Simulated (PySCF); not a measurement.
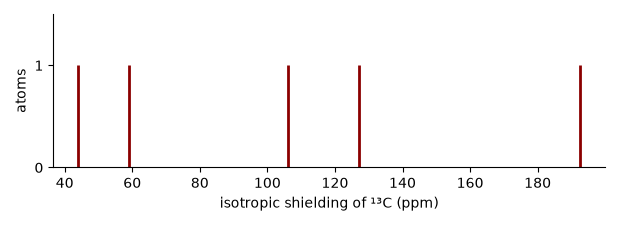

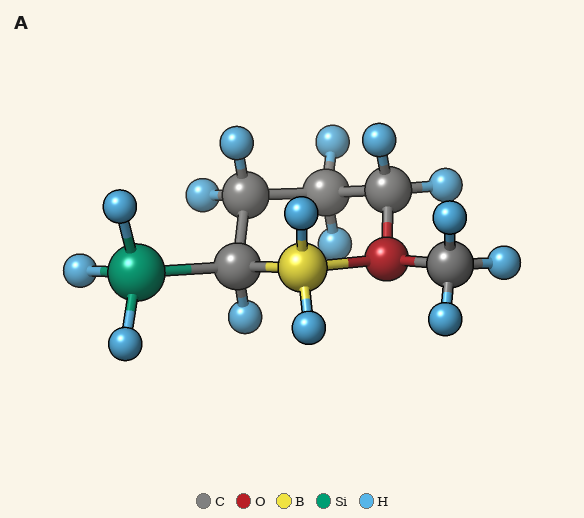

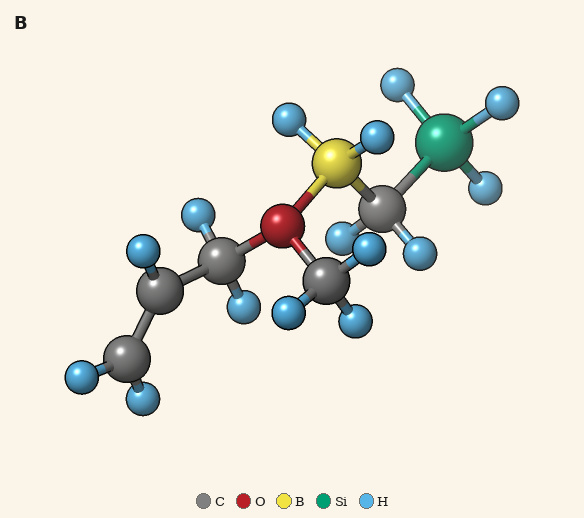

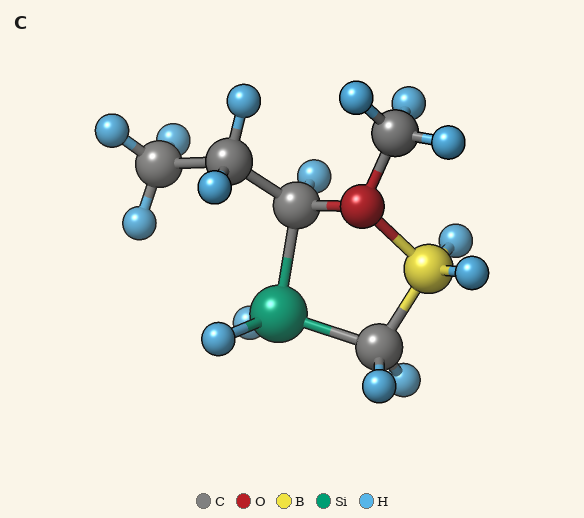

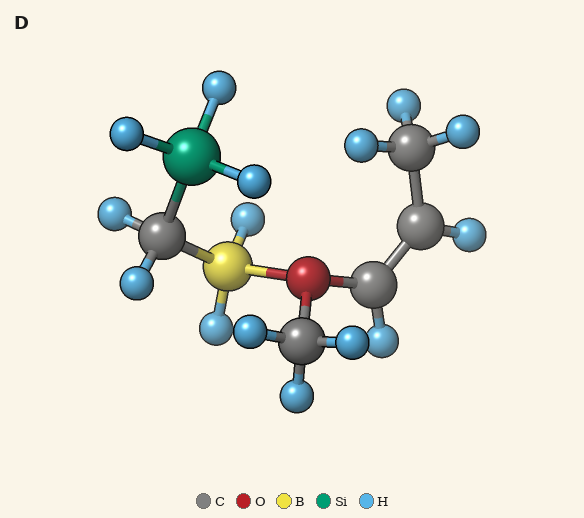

The sticks are computed shieldings of one of the molecules, for one fixed geometry (GFN2-xTB) with near-equal lines merged to their mean. Low shielding means a high chemical shift. Method: GIAO PBE0/pcSseg-1 NMR shielding, non-relativistic, gas phase (PySCF 2.14.0).

### Which molecule gives this pattern?

B, `C=CC[O+](C)[BH2-]C[SiH3]`. Its 5 C atoms give lines at 44.0, 59.1, 106.1, 127.0, 192.5 ppm.

The geometry is semi-empirical. Around B, Si such bond lengths and angles can be off by a tenth of an ångström or more and by several degrees, and values that hang on the shape move with them.

Run times: 4 timed runs behind this (PBE0/pcSseg-1 NMR shielding; inputs of 23 atoms) took 83 to 85 s of wall time each, on one thread of Arm Neoverse N1. The hosts were shared with other jobs.
